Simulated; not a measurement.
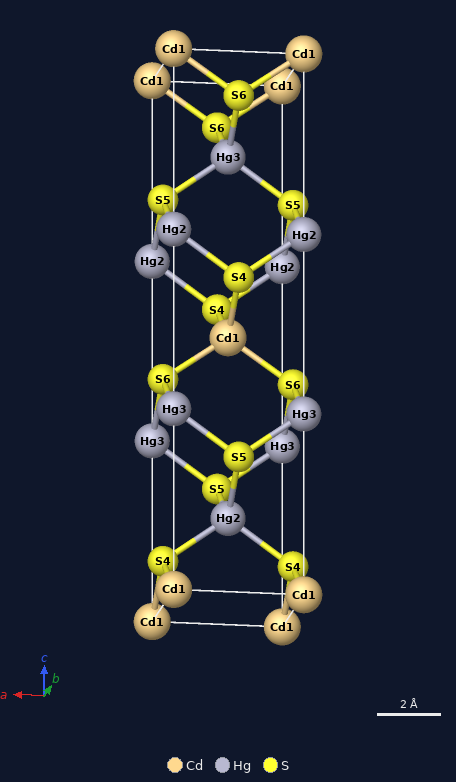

**Figure 1.** The input geometry (ball-and-stick view of the cell 2 times as large as that of the calculation, set on its symmetry axes, seen at an oblique angle; atoms are numbered from 1 in the order of the input). An atom can appear more than once, as a periodic image.

# Run report: CdHg2S3, single-point calculation

- system: CdHg2S3 (I-4m2, 6 atoms in the cell)
- method: DFT, PBE, plane waves, PAW

The structure was made by a generator, so it may or may not be a known phase.

The input
```yaml
crystal:
  lattice:
    - [-2.1121460747, 2.1121460747, 8.9412431227]
    - [2.1121460747, -2.1121460747, 8.9412431227]
    - [2.1121460747, 2.1121460747, -8.9412431227]
  atoms:
    - { symbol: Cd, position: [0.0, 0.0, 0.0] }
    - { symbol: Hg, position: [0.6659388613, 0.6659388613, 0.0] }
    - { symbol: Hg, position: [0.3340611387, 0.3340611387, 0.0] }
    - { symbol: S, position: [0.5817540873, 0.0817540873, 0.5] }
    - { symbol: S, position: [0.25, 0.75, 0.5] }
    - { symbol: S, position: [0.9182459127, 0.4182459127, 0.5] }
basis:
  ecutwfc: 420
kpoints:
  mp_grid: { grid: [12, 12, 12] }
hamiltonian:
  xc: pbe
scf:
  occupations: { method: gaussian, width: 0.1 }
  max_iter: "yes please"
output:
  forces: true
  eigenvalues: true
  stress: true
```

Hardware: 1 thread of Intel Xeon @ 2.50GHz (Skylake/Cascade Lake), 189 GiB of memory available, shared host.

Launched with:
```bash
dft run input.yaml --threads 1 --pin off --max-ram 2560MiB --backend cpu --events-out ev --progress --plain --runs-dir out
```

Log
```
Error: YAML parse error: error: line 21 column 13: invalid u64
  --> <input>:21:13
   |
19 | scf:
20 |   occupations: { method: gaussian, width: 0.1 }
21 |   max_iter: "yes please"
   |             ^ invalid u64
22 | output:
23 |   forces: true
   |
```

What the run reported

- outcome: refused by the program
- space group (tolerance 0.01 Å): I-4m2 (119)

This input holds a deliberate fault: a value of the wrong type. The program refused the input: “YAML parse error: error: line 21 column 13: invalid u64 --> <input>:21:13 | 19 | scf: 20 | occupations: { method: gaussian, width: 0.1 } 21 | max_iter: "yes please" | ^ invalid u64 22 | output: 23 | forces: true |”

The run behind this (6 atoms in its input) lasted 0.06 s of wall time on one thread of Intel Xeon at 2.5 GHz (Skylake/Cascade Lake). The machine was shared, and the program was a development build.
